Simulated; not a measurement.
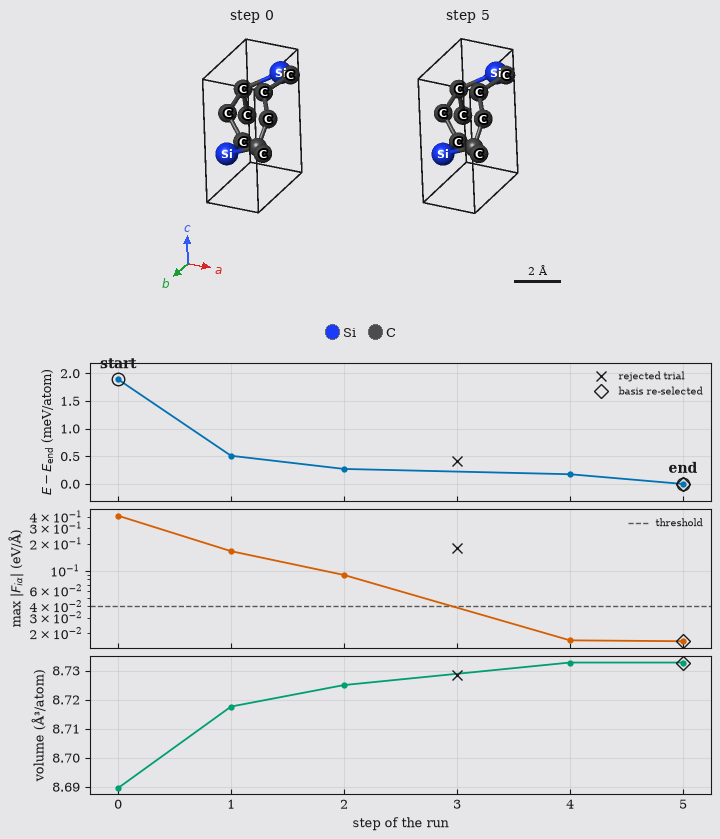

First and last geometry of a relaxation of a crystal of SiC4 (a generated structure, set up in P1) (coarse preliminary run), with the history of the run. A ball-and-stick model of the cell of the calculation, seen from a free direction.

Theory: DFT PBE, scalar-relativistic, plane waves, PAW.

Input file:
```yaml
crystal:
  lattice:
    - [3.4306636426, 0.0, 0.0]
    - [1.5776359185, 4.1317400139, 0.0]
    - [1.4818048023, -0.0968115805, 6.130403252]
  atoms:
    - { symbol: Si, position: [0.9442186278, 0.3277115612, 0.9139988147] }
    - { symbol: Si, position: [0.1516278667, 0.6909392127, 0.3060037658] }
    - { symbol: C, position: [0.5334657549, 0.7661375457, 0.4622657435] }
    - { symbol: C, position: [0.6041500412, 0.7939092381, 0.9051396065] }
    - { symbol: C, position: [0.4750940699, 0.1126470022, 0.4270155701] }
    - { symbol: C, position: [0.8487242054, 0.0047257472, 0.7807832151] }
    - { symbol: C, position: [0.3718715422, 0.2482923599, 0.2340947187] }
    - { symbol: C, position: [0.4605189634, 0.1739484831, 0.6628365874] }
    - { symbol: C, position: [0.2679121457, 0.0197961045, 0.0993178073] }
    - { symbol: C, position: [0.3424167829, 0.8618927455, 0.708544171] }
basis:
  ecutwfc: 420
kpoints:
  mp_grid: { grid: [6, 4, 4] }
hamiltonian:
  xc: pbe
scf:
  occupations: { method: gaussian, width: 0.1 }
  lower_state_search: "off"
output:
  forces: true
  stress: true
  eigenvalues: true
relax:
  adjacent_minimum: "off"
  f_tol: 0.04
  max_steps: 70
  cell: { stress_tol: 0.4 }
```

Run as
```bash
dft run input.yaml --threads 1 --pin off --max-ram 2560MiB --backend cpu --events-out ev --progress --plain --runs-dir out
```

Q: What do the curves and the structures tell?

A: It converged. C5 moves most relative to the cell: 0.028 Å in a general direction near [−3 1 0]. Largest moves by element: C 0.028 Å, Si 0.011 Å. The drawn cell changes as follows: a 3.431 → 3.439 Å (+0.2 %), b 4.423 → 4.428 Å (+0.1 %), c 6.308 → 6.318 Å (+0.2 %), β 76.4° → 77.1°, γ 69.1° → 68.6°; the volume changes by +0.5 %. Near-neighbour distances that change, for instance: Si2–C3 2.035 → 2.065 Å, C5–C7 1.384 → 1.374 Å, C4–C9 1.585 → 1.595 Å, Si1–C4 1.978 → 1.969 Å. The space group stays P1 (No. 1). The energy falls by 1.9 meV per atom in 3 accepted moves (5 points after the start). The largest force component goes from 0.41 to 0.016 eV/Å. Pressure: 0.47 GPa at the start and 0.04 GPa at the end. The line search rejected the trial step at point 3 of the run, counted from 0. At 1 point the geometry stayed and the basis and grid were re-selected for the new cell (energy shift of 0.2 meV per atom at most each time).

The PBE cell relaxation behind this (10 atoms in its input) took 87 s (wall time) on one thread of Arm Neoverse V1, with a peak memory of 0.34 GiB. The host was shared, and the program was a development build.
